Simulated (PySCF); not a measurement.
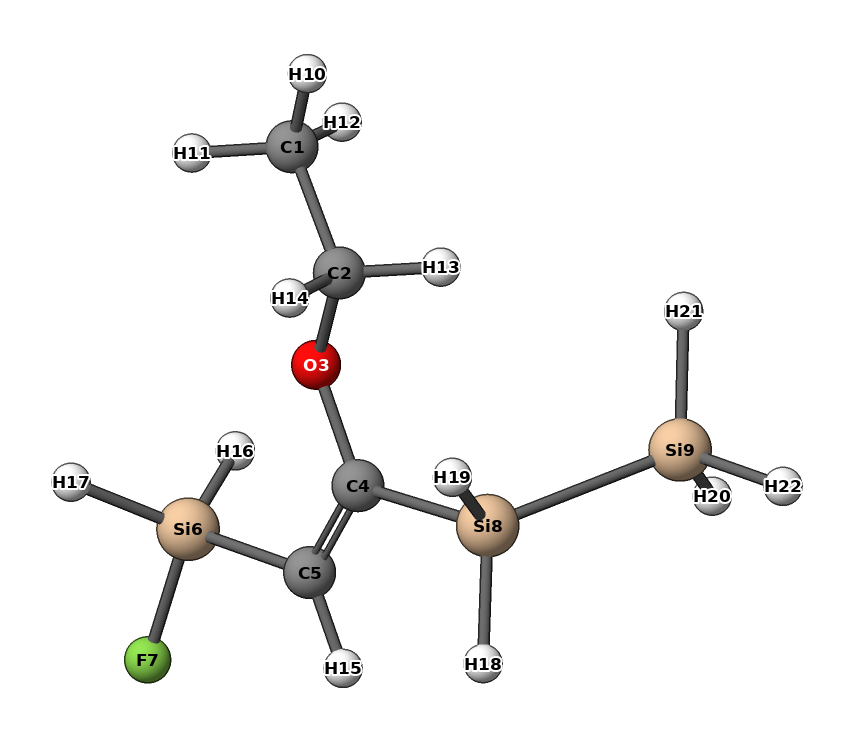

The questions are on isotropic NMR shieldings of the Si atoms. The computed structure is the end point of a GFN2-xTB optimisation. No frequency run is at hand to confirm it as a minimum. Properties computed with GIAO PBE0/pcSseg-1 NMR shielding, non-relativistic, gas phase (PySCF 2.14.0).

List the isotropic NMR shieldings of the Si atoms.

| atom | σ (ppm) |
| --- | --- |
| Si6 | 356.7 |
| Si8 | 432.6 |
| Si9 | 462.6 |

The geometry is semi-empirical. Around Si such bond lengths and angles can be off by a tenth of an ångström or more and by several degrees, and values that hang on the shape move with them.

Time and hardware: the PBE0/pcSseg-1 NMR shielding run behind this (22 atoms in its input) took 53 s on one thread of Arm Neoverse V1, with a peak memory of 1.1 GiB. The host was shared with other jobs.
